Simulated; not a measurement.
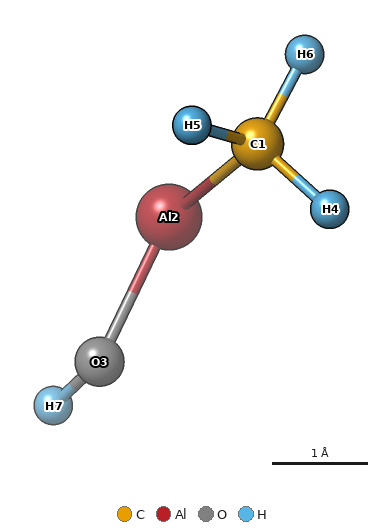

The input geometry (ball-and-stick view, seen at a tilt; atoms are numbered from 1 in the order of the input). Sticks mark near contacts. Bond lengths as drawn: Al–C 1.94 Å, Al–O 1.70 Å, C–H 1.09 Å and H–O 0.95 Å.

**Run report: CH₄AlO, geometry relaxation**

System: CH₄AlO, multiplicity 2.
Method: PBE0/def2-SVP, UKS.

Figures and captions count atoms from 1; the log counts them from 0 in places.

Log:
```
The last accepted step is kept in runs//last_step.txt (removed where the run ends without a failure and the disk answers)
Functional definition: PBE0
  name "PBE0"
  parameter a = 0.25
  parameter kappa = 0.804
  parameter beta = 0.06672455060314922
  exchange = (1 - a)*pbe_x(kappa = kappa, mu = beta*pi^2/3) + a*exact_x
  correlation = pbe_c(beta = beta)
688 factors; integrals over basis functions are off by at most 3.6e-4 eV
mean field evaluation 1: about -9725.7586 eV, gradient 4.8e1 eV
mean field evaluation 2: about -9702.4822 eV, gradient 8.5e1 eV
mean field evaluation 4: about -9735.2683 eV, gradient 4.8e0 eV
mean field evaluation 8: about -9735.3947 eV, gradient 2.6e-2 eV
mean field evaluation 16: about -9735.3947 eV, gradient 2.7e-5 eV
mean field -9735.39472419 eV, -357.7691572265 hartree, gradient 2.7e-5 eV, S^2 0.752019; 0 other end points of the search recorded, 0 dependent functions left out
the calculation of the forces begins
reference -9735.39475369 eV, -357.7691583105 hartree; 16, 15 occupied and 50, 51 virtual orbitals, 688 factors
relax step   1: F+E_penalty+E_count = -9735.39472419 eV  Δ(F+E_penalty+E_count) = +0.000e0 eV  max|allowed force component| = 3.699e-1 eV/Å  Δτ_max = 0.0000 Å  (26 SCF iters, accepted)
these checks for a lower state are left out or cut short: starts, cluster_reference, orbital_swaps, neighbouring_geometries, increment
688 factors; integrals over basis functions are off by at most 3.7e-4 eV
mean field -9735.40767295 eV, -357.7696330845 hartree, gradient 7.7e-5 eV, S^2 0.752126; 0 other end points of the search recorded, 0 dependent functions left out
the calculation of the forces begins
reference -9735.40770232 eV, -357.7696341638 hartree; 16, 15 occupied and 50, 51 virtual orbitals, 688 factors
relax step   2: F+E_penalty+E_count = -9735.40767295 eV  Δ(F+E_penalty+E_count) = -1.295e-2 eV  max|allowed force component| = 1.932e-1 eV/Å  Δτ_max = 0.0170 Å  (28 SCF iters, accepted)
these checks for a lower state are left out or cut short: starts, cluster_reference, orbital_swaps, neighbouring_geometries, increment
688 factors; integrals over basis functions are off by at most 3.8e-4 eV
mean field -9735.41078201 eV, -357.7697473405 hartree, gradient 7.9e-5 eV, S^2 0.752244; 0 other end points of the search recorded, 0 dependent functions left out
the calculation of the forces begins
reference -9735.41081124 eV, -357.7697484145 hartree; 16, 15 occupied and 50, 51 virtual orbitals, 688 factors
relax step   3: F+E_penalty+E_count = -9735.41078201 eV  Δ(F+E_penalty+E_count) = -3.109e-3 eV  max|allowed force component| = 1.387e-2 eV/Å  Δτ_max = 0.0194 Å  (27 SCF iters, accepted)
these checks for a lower state are left out or cut short: starts, cluster_reference, orbital_swaps, neighbouring_geometries, increment
688 factors; integrals over basis functions are off by at most 3.8e-4 eV
mean field -9735.41082203 eV, -357.7697488111 hartree, gradient 6.7e-5 eV, S^2 0.752244; 0 other end points of the search recorded, 0 dependent functions left out
the calculation of the forces begins
reference -9735.41085125 eV, -357.7697498849 hartree; 16, 15 occupied and 50, 51 virtual orbitals, 688 factors
relax step   4: F+E_penalty+E_count = -9735.41082203 eV  Δ(F+E_penalty+E_count) = -4.002e-5 eV  max|allowed force component| = 6.307e-3 eV/Å  Δτ_max = 0.0032 Å  (21 SCF iters, accepted)
688 factors; integrals over basis functions are off by at most 3.8e-4 eV
mean field evaluation 32: about -9735.4108 eV, gradient 6.7e-5 eV
```

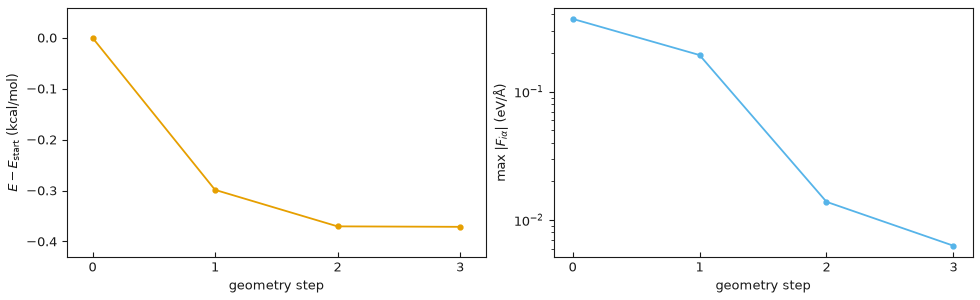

Progress of the relaxation, step by step (the first geometry is step 0 here and step 1 in the log).

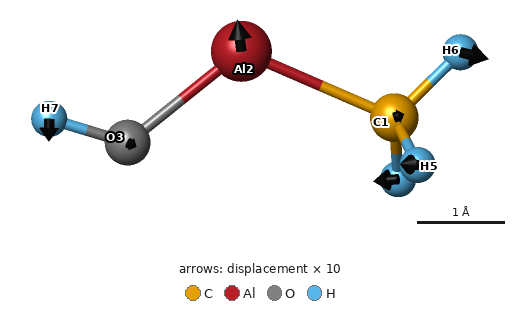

The starting structure with the displacements as black arrows, magnified 10 times (ball-and-stick view, seen on its broad side). The two geometries are laid on each other by the best rigid fit. The largest move after the best rigid fit is that of Al2, 0.038 Å. Largest moves by element: Al 0.038 Å, H 0.034 Å, C 0.013 Å, O 0.012 Å. Among the contacts that change: C1–Al2 1.941 → 1.969 Å, Al2–O3 1.701 → 1.715 Å, C1–H4 1.094 → 1.103 Å, O3–H7 0.955 → 0.959 Å. Among the angles that change: C1–Al2–O3 118.1° → 116.0°. The energy falls by 0.37 kcal/mol in 3 geometry steps. Largest force component: 0.37 eV/Å at the start, 0.0063 eV/Å at the end. (Atoms are counted from 1 in the order of the input.)

```
mean field -9735.41082203 eV, -357.7697488111 hartree, gradient 6.7e-5 eV, S^2 0.752244; 1 other end points of the search recorded, 0 dependent functions left out
the calculation of the forces begins
reference -9735.41085125 eV, -357.7697498849 hartree; 16, 15 occupied and 50, 51 virtual orbitals, 688 factors
Total energy: -9735.41085125 eV, -357.7697498849 hartree
Atom 0 at    -1.267924     1.058269    -0.075199 Å, force    -0.004350    -0.000110    -0.000153 eV/Å
Atom 1 at     0.364350    -0.041967    -0.131908 Å, force     0.002621    -0.001112     0.001064 eV/Å
Atom 2 at     1.655742     0.577815    -1.075021 Å, force     0.000443     0.006307    -0.005580 eV/Å
Atom 3 at    -1.606266     1.265906    -1.104605 Å, force     0.002683    -0.000184     0.004462 eV/Å
Atom 4 at    -1.038792     2.024528     0.406010 Å, force    -0.000795    -0.003898    -0.001657 eV/Å
Atom 5 at    -2.089365     0.578989     0.477459 Å, force     0.002588     0.002971    -0.002324 eV/Å
Atom 6 at     2.506254     0.148361    -1.185737 Å, force    -0.003190    -0.003974     0.004187 eV/Å
Dipole moment:     0.077247    -0.151630     0.059160 e Å
```

Trajectory as extended XYZ (Å, eV, eV/Å), 4 frames, from step=1 to step=4:
```
7
Properties=species:S:1:pos:R:3:forces:R:3 step=1 energy=-9735.39472
C    -1.2563    1.0594   -0.0799   -0.1863   0.0716   0.0243
Al    0.3601   -0.0118   -0.1539    0.0319  -0.3699   0.2136
O     1.6658    0.5715   -1.0744    0.0513   0.2623  -0.1793
H    -1.6278    1.2769   -1.0853   -0.0699   0.0145  -0.3477
H    -1.0647    2.0236    0.3999    0.1319   0.2726   0.1794
H    -2.0580    0.5656    0.4747   -0.1812  -0.1455   0.1447
H     2.5049    0.1267   -1.1701    0.2223  -0.1056  -0.0350
7
Properties=species:S:1:pos:R:3:forces:R:3 step=2 energy=-9735.40767
C    -1.2624    1.0596   -0.0781   -0.1515   0.0838   0.0070
Al    0.3621   -0.0260   -0.1446   -0.0022  -0.1932   0.1196
O     1.6623    0.5748   -1.0730    0.1068   0.1093  -0.1139
H    -1.6205    1.2716   -1.0978   -0.0006  -0.0045  -0.0759
H    -1.0515    2.0269    0.4048    0.0424   0.0527   0.0395
H    -2.0732    0.5695    0.4781   -0.0376  -0.0291   0.0303
H     2.5073    0.1355   -1.1783    0.0427  -0.0190  -0.0067
7
Properties=species:S:1:pos:R:3:forces:R:3 step=3 energy=-9735.41078
C    -1.2682    1.0585   -0.0753   -0.0139   0.0048  -0.0006
Al    0.3646   -0.0421   -0.1341   -0.0119  -0.0016   0.0086
O     1.6573    0.5767   -1.0754    0.0133   0.0094  -0.0113
H    -1.6093    1.2666   -1.1041    0.0091  -0.0031   0.0121
H    -1.0399    2.0252    0.4060    0.0015  -0.0125  -0.0061
H    -2.0892    0.5790    0.4785    0.0135   0.0044  -0.0074
H     2.5086    0.1480   -1.1846   -0.0116  -0.0014   0.0047
7
Properties=species:S:1:pos:R:3:forces:R:3 step=4 energy=-9735.41082
C    -1.2679    1.0583   -0.0752   -0.0043  -0.0001  -0.0002
Al    0.3644   -0.0420   -0.1319    0.0026  -0.0011   0.0011
O     1.6557    0.5778   -1.0750    0.0004   0.0063  -0.0056
H    -1.6063    1.2659   -1.1046    0.0027  -0.0002   0.0045
H    -1.0388    2.0245    0.4060   -0.0008  -0.0039  -0.0017
H    -2.0894    0.5790    0.4775    0.0026   0.0030  -0.0023
H     2.5063    0.1484   -1.1857   -0.0032  -0.0040   0.0042
```

The run was set up as follows.

Input:
```yaml
crystal:
  periodic: [false, false, false]
  atoms:
    - {symbol: C, position_ang: [-1.256300, 1.059400, -0.079900]}
    - {symbol: Al, position_ang: [0.360100, -0.011800, -0.153900]}
    - {symbol: O, position_ang: [1.665800, 0.571500, -1.074400]}
    - {symbol: H, position_ang: [-1.627800, 1.276900, -1.085300]}
    - {symbol: H, position_ang: [-1.064700, 2.023600, 0.399900]}
    - {symbol: H, position_ang: [-2.058000, 0.565600, 0.474700]}
    - {symbol: H, position_ang: [2.504900, 0.126700, -1.170100]}
basis:
  gaussian:
    orbitals: def2-SVP
magnetization:
  spin_polarized: true
  initial_magnetization: 1
hamiltonian:
  xc: {name: PBE0}
relax: {}
```

Run as:
```bash
dft run job.yaml --threads 1 --pin off --max-ram 3480MiB --events-out events.jsonl --progress --plain --runs-dir runs
```

Key numbers:

```tsv
quantity	value
outcome	converged
total energy	−357.769750 hartree
basis functions	66
largest force	0.008 eV/Å
⟨S²⟩	0.752
SCF solution under orbital rotations	stable
dipole moment	0.87 D
hardware	1 thread of Arm Neoverse V2, 128 GiB of memory available, shared host
wall time	14 s
peak memory	0.15 GiB
```
